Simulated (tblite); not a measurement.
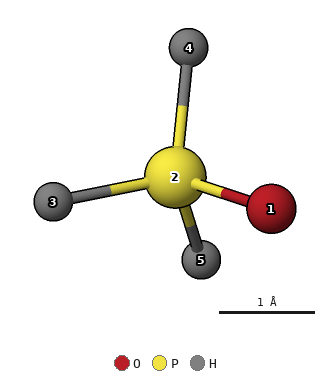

The starting structure (ball-and-stick view, seen at a tilt; atoms are numbered from 1 in the order of the input). Bond lengths as drawn: H–P 1.40 Å and O–P 1.55 Å.

## Run report: PH3O, geometry relaxation

The run: geometry relaxation of PH3O. Method and program: GFN2-xTB geometry optimisation, gas phase (tblite 0.8.0).

## Input file
```
{"job": {"kind": "relax", "xc": "GFN2-xTB", "basis": "xTB"}, "charge": 0, "multiplicity": 1}
O      1.112400    -0.789600     0.596300
P     -0.035400     0.031100    -0.046400
H     -0.836500     0.527800     0.986300
H      0.558400     1.091500    -0.746600
H     -0.781700    -0.855100    -0.823900
```

The first line tells a small driver script what to run in tblite; the rest is the geometry in Å.

Launched with:
```bash
OMP_NUM_THREADS=1 python <driver script> task.json out
```

## Output
```
step      E/eV     max force
  0    -221.06001    5.862
  1    -221.29503    4.204
  2    -221.39135    1.349
  3    -221.42018    0.746
  4    -221.49070    1.077
  5    -221.50257    0.562
  6    -221.50545    0.085
  7    -221.50584    0.060
  8    -221.50615    0.069
  9    -221.50628    0.053
 10    -221.50645    0.044
 11    -221.50658    0.055
 12    -221.50664    0.027
 13    -221.50665    0.005
```

## Trajectory as extended XYZ (Å, eV, eV/Å), 14 frames, from step=0 to step=13
```
5
Properties=species:S:1:pos:R:3:forces:R:3 step=0 energy=-221.06001
O     1.1124   -0.7896    0.5963   -3.2850   2.3640  -1.8560
P    -0.0354    0.0311   -0.0464    4.3040  -3.0000   2.6150
H    -0.8365    0.5278    0.9863   -0.1230   0.1420  -0.6020
H     0.5584    1.0915   -0.7466   -0.7600  -0.2090  -0.0500
H    -0.7817   -0.8551   -0.8239   -0.1370   0.7020  -0.1070
5
Properties=species:S:1:pos:R:3:forces:R:3 step=1 energy=-221.29503
O     1.0655   -0.7558    0.5698    3.1240  -2.2100   1.7410
P     0.0261   -0.0117   -0.0090   -2.6580   1.8890  -1.3160
H    -0.8383    0.5298    0.9777    0.1070  -0.0110  -0.6220
H     0.5476    1.0885   -0.7474   -0.6820  -0.4130   0.1050
H    -0.7836   -0.8450   -0.8255    0.1090   0.7460   0.0920
5
Properties=species:S:1:pos:R:3:forces:R:3 step=2 energy=-221.39135
O     1.0903   -0.7733    0.5836   -0.3070   0.2420  -0.1620
P     0.0058    0.0027   -0.0188    0.9620  -0.7010   0.6350
H    -0.8374    0.5298    0.9721   -0.0190   0.0680  -0.5060
H     0.5413    1.0849   -0.7465   -0.6420  -0.2790   0.0240
H    -0.7828   -0.8383   -0.8247    0.0070   0.6690   0.0090
5
Properties=species:S:1:pos:R:3:forces:R:3 step=3 energy=-221.42018
O     1.0925   -0.7746    0.5849    0.0560  -0.0210   0.0490
P     0.0134   -0.0028   -0.0129    0.5220  -0.3940   0.3580
H    -0.8375    0.5307    0.9640   -0.0220   0.0640  -0.4270
H     0.5314    1.0803   -0.7460   -0.5680  -0.2470   0.0150
H    -0.7825   -0.8279   -0.8245    0.0120   0.5970   0.0050
5
Properties=species:S:1:pos:R:3:forces:R:3 step=4 energy=-221.49070
O     1.1137   -0.7880    0.5979    0.7870  -0.5580   0.4790
P     0.0437   -0.0258    0.0116   -0.5690   0.3660  -0.3460
H    -0.8384    0.5358    0.9234   -0.0420   0.0450  -0.0360
H     0.4792    1.0568   -0.7438   -0.1770  -0.0460  -0.0550
H    -0.7810   -0.7731   -0.8234    0.0020   0.1930  -0.0420
5
Properties=species:S:1:pos:R:3:forces:R:3 step=5 energy=-221.50257
O     1.1256   -0.7960    0.6054    0.4000  -0.2900   0.2670
P     0.0499   -0.0312    0.0169   -0.2880   0.1820  -0.1860
H    -0.8394    0.5380    0.9114   -0.0440   0.0340   0.0710
H     0.4618    1.0497   -0.7442   -0.0500   0.0270  -0.0810
H    -0.7807   -0.7548   -0.8239   -0.0190   0.0470  -0.0710
5
Properties=species:S:1:pos:R:3:forces:R:3 step=6 energy=-221.50545
O     1.1324   -0.8007    0.6103    0.0410  -0.0380   0.0640
P     0.0517   -0.0332    0.0183    0.0030  -0.0030   0.0020
H    -0.8406    0.5394    0.9084   -0.0200   0.0140   0.0810
H     0.4548    1.0478   -0.7458   -0.0050   0.0350  -0.0740
H    -0.7811   -0.7476   -0.8254   -0.0200  -0.0070  -0.0730
5
Properties=species:S:1:pos:R:3:forces:R:3 step=7 energy=-221.50584
O     1.1335   -0.8016    0.6116   -0.0280   0.0120   0.0210
P     0.0521   -0.0335    0.0185    0.0400  -0.0250   0.0300
H    -0.8410    0.5398    0.9096    0.0000   0.0000   0.0600
H     0.4542    1.0482   -0.7473   -0.0060   0.0150  -0.0560
H    -0.7815   -0.7472   -0.8268   -0.0060  -0.0020  -0.0550
5
Properties=species:S:1:pos:R:3:forces:R:3 step=8 energy=-221.50615
O     1.1339   -0.8022    0.6134   -0.0590   0.0360  -0.0040
P     0.0526   -0.0339    0.0189    0.0280  -0.0160   0.0260
H    -0.8413    0.5400    0.9121    0.0250  -0.0160   0.0280
H     0.4538    1.0490   -0.7496   -0.0110  -0.0170  -0.0250
H    -0.7818   -0.7472   -0.8291    0.0180   0.0130  -0.0240
5
Properties=species:S:1:pos:R:3:forces:R:3 step=9 energy=-221.50628
O     1.1335   -0.8022    0.6143   -0.0450   0.0280  -0.0020
P     0.0528   -0.0339    0.0193    0.0000   0.0010   0.0080
H    -0.8409    0.5398    0.9137    0.0320  -0.0200   0.0130
H     0.4536    1.0490   -0.7511   -0.0130  -0.0290  -0.0100
H    -0.7817   -0.7470   -0.8305    0.0270   0.0190  -0.0090
5
Properties=species:S:1:pos:R:3:forces:R:3 step=10 energy=-221.50645
O     1.1323   -0.8018    0.6157   -0.0120   0.0070   0.0060
P     0.0528   -0.0338    0.0197   -0.0340   0.0220  -0.0170
H    -0.8398    0.5391    0.9161    0.0290  -0.0180  -0.0010
H     0.4528    1.0484   -0.7532   -0.0120  -0.0340   0.0050
H    -0.7808   -0.7462   -0.8326    0.0290   0.0220   0.0070
5
Properties=species:S:1:pos:R:3:forces:R:3 step=11 energy=-221.50658
O     1.1310   -0.8013    0.6169    0.0110  -0.0070   0.0090
P     0.0524   -0.0335    0.0199   -0.0410   0.0260  -0.0250
H    -0.8384    0.5383    0.9181    0.0170  -0.0100  -0.0060
H     0.4519    1.0473   -0.7550   -0.0070  -0.0240   0.0110
H    -0.7797   -0.7451   -0.8342    0.0200   0.0150   0.0120
5
Properties=species:S:1:pos:R:3:forces:R:3 step=12 energy=-221.50664
O     1.1303   -0.8009    0.6175    0.0130  -0.0070   0.0040
P     0.0519   -0.0332    0.0198   -0.0210   0.0120  -0.0130
H    -0.8374    0.5377    0.9189    0.0030  -0.0010  -0.0030
H     0.4511    1.0462   -0.7557   -0.0020  -0.0090   0.0060
H    -0.7787   -0.7441   -0.8349    0.0070   0.0050   0.0050
5
Properties=species:S:1:pos:R:3:forces:R:3 step=13 energy=-221.50665
O     1.1303   -0.8009    0.6175    0.0040  -0.0020   0.0000
P     0.0517   -0.0331    0.0197   -0.0040   0.0020  -0.0020
H    -0.8373    0.5376    0.9187   -0.0010   0.0010   0.0000
H     0.4510    1.0459   -0.7555    0.0000  -0.0020   0.0010
H    -0.7785   -0.7439   -0.8347    0.0010   0.0010   0.0000
```

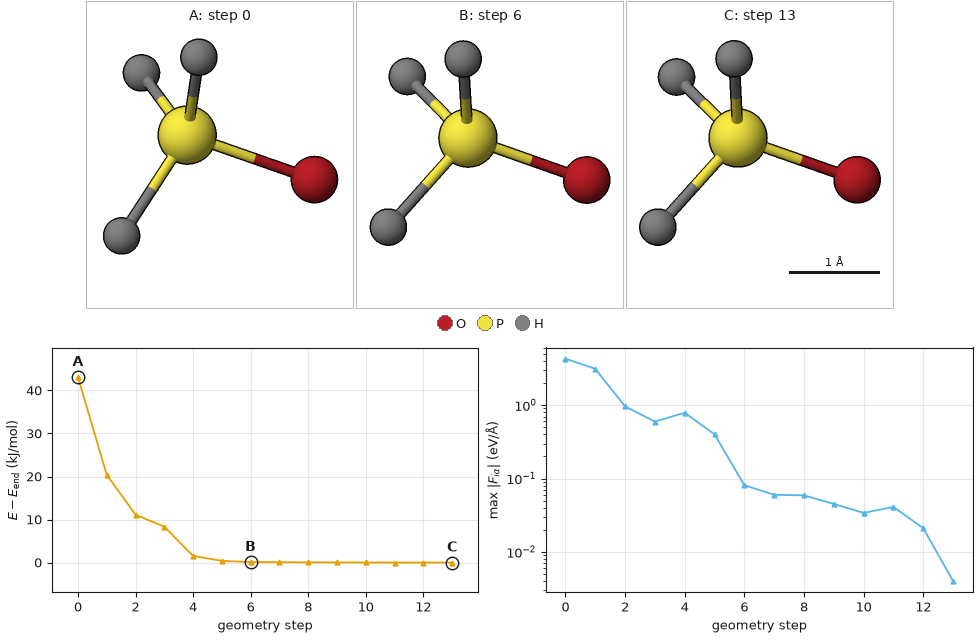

Frames of the relaxation (ball-and-stick view, seen at a tilt) above the curves, on which the letters mark them (steps are counted from 0).

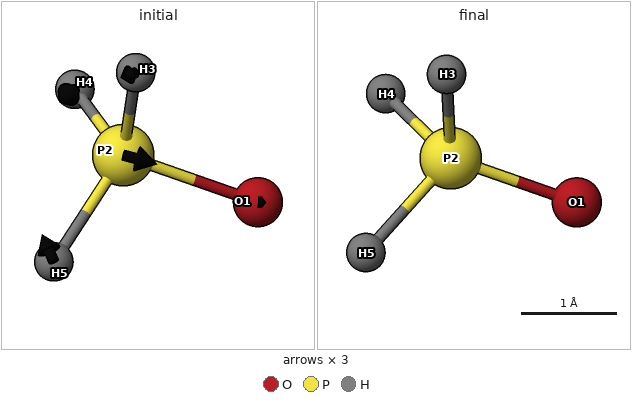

Before (left) and after (right) the relaxation, at one scale (ball-and-stick view, seen at a tilt). The black arrows give the displacements, magnified 3 times. The atom that moves furthest after the best rigid fit is P2 (0.13 Å). Largest moves by element: P 0.13 Å, H 0.12 Å, O 0.03 Å. Among the contacts that change: O1–P2 1.551 → 1.453 Å, P2–H3 1.398 → 1.387 Å. Among the angles that change: H4–P2–H5 115.4° → 103.1°, O1–P2–H4 107.1° → 115.3°, O1–P2–H3 107.8° → 115.3°. After 13 geometry steps the energy has fallen by 43.1 kJ/mol. Largest force component: 4.3 eV/Å at the start, 0.004 eV/Å at the end. (Atoms are counted from 1 in the order of the input.)

## Key numbers

| quantity | value |
| --- | --- |
| outcome | converged |
| total energy | −221.5066 eV |
| hardware | 1 CPU thread, shared host |
| peak memory | 0.19 GiB |

The GFN2-xTB geometry optimisation behind this (5 atoms in its input) took 0.05 s of wall time on one thread of Intel Xeon Platinum 8259CL. The machine was shared with other jobs, which can slow a run.
